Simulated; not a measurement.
**Run report: TiC, single-point calculation (part 1 of 2)**

TiC (Pm-3m, 2 atoms in the cell), computed with DFT PBE, scalar-relativistic, plane waves, PAW, spin-polarised.

The structure was made by a generator, so it may or may not be a known phase. Figures and captions count atoms from 1; the log counts them from 0 in places.

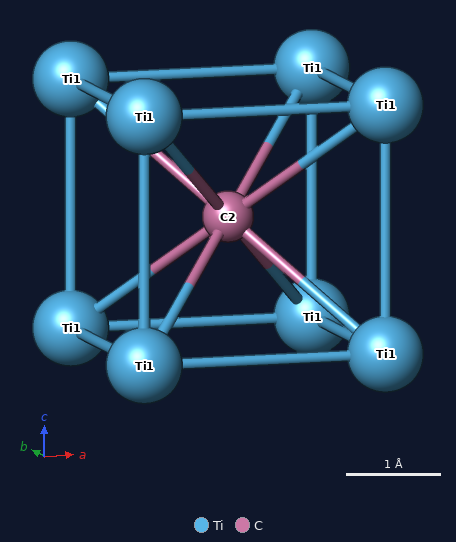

*The structure as given in the input (ball-and-stick view of the cell of the calculation, seen slightly off an axis; atoms are numbered from 1 in the order of the input).*

Near neighbours in the crystal (not all of them lie inside the picture): Ti has 8 C at 2.34 Å and 6 Ti at 2.71 Å; C has 8 Ti at 2.34 Å.

Key numbers:

| quantity | value |
| --- | --- |
| outcome | converged |
| space group (tolerance 0.01 Å) | Pm-3m (221) |
| electrons treated | 16 |
| free energy | −2749.9313 eV |
| Fermi energy | 15.600 eV |
| gap on the k-point mesh | none (metallic) |
| net moment of the cell | 0.00 μB |
| integrated absolute moment | 0.00 μB |
| pressure | −0.20 GPa |
| largest force (length of the vector) | under 0.001 eV/Å |
| hardware | 1 thread of Arm Neoverse V2, 256 GiB of memory available, shared host |
| wall time | 7.7 s |
| peak memory | 0.27 GiB |

Remarks:

The program warns: some starting moments were not kept.

Input:
```yaml
crystal:
  lattice:
    - [2.7075232973, 0.0, 0.0]
    - [0.0, 2.7075232973, 0.0]
    - [0.0, 0.0, 2.7075232973]
  atoms:
    - { symbol: Ti, position: [0.0, 0.0, 0.0], spin: 1.0 }
    - { symbol: C, position: [0.5, 0.5, 0.5] }
basis:
  ecutwfc: 420
kpoints:
  mp_grid: { grid: [6, 6, 6] }
hamiltonian:
  xc: pbe
scf:
  occupations: { method: gaussian, width: 0.1 }
  lower_state_search: "off"
output:
  forces: true
  stress: true
  eigenvalues: true
  populations: true
magnetization:
  spin_polarized: true
```

Launch command:
```bash
dft run input.yaml --threads 1 --pin off --max-ram 2560MiB --backend cpu --events-out ev --progress --plain --runs-dir out
```

Log:
```
Engine: dft, aarch64-unknown-linux-gnu
Pseudopotentials: kind: paw
Pseudopotential: Ti, paw, valence charge 12, recommended cutoff 420 eV (normal), Ti.paw
Pseudopotential: C, paw, valence charge 4, recommended cutoff 420 eV (normal), C.paw
Functional definition: PBE
  parameter kappa = 0.804
  parameter beta = 0.06672455060314922
  exchange = pbe_x(kappa = kappa, mu = beta*pi^2/3)
  correlation = pbe_c(beta = beta)
Crystal: 2 atoms, lattice volume = 19.848 Å³
Basis set: ecut = 420 eV, 389 PW (Γ), exchange–correlation on 40×40×40 points (8 copies of the dense FFT grid, shifted against one another)
Bands: 13, of which v1, the nominal top of the filled ones, is band 8 counted from 1 (7 counted from 0)
Symmetry: 48 space group operations
Space group: Pm-3m (ITA 221), of the structure as read, at distance tolerance 2.7e-5 Å
Magnetic group: BNS 221.92 (UNI 1594), of the structure as read, at distance tolerance 2.7e-5 Å
k-points: 20 of 216
Non-local potential: Ti, projectors of the file, l = 0: 3, l = 1: 2, l = 2: 3, l = 3: 1
Non-local potential: C, projectors of the file, l = 0: 2, l = 1: 2, l = 2: 1
PAW form: soft (Blöchl's): semilocal exchange-correlation on the pseudo side does not see the compensation charge
PAW one-centre angular grid: Ti, 590 points (default); XC on 64 Gauss nodes
PAW one-centre angular grid: C, 110 points (default); XC on 64 Gauss nodes
Initial density: superposition of atomic densities (chi_scale 0.1, normalization cell, long waves kept (reshape's long-wave potential 0.00 eV rms))
Starting moments: Σ|m| = 1 μB on 1 of 2 sites
Initial wavefunctions: pseudopotential atomic-orbital guess
Functional: x = pbe(κ = 0.804, μ = 0.2195149727645171), c = pbe(β = 0.06672455060314922)
```
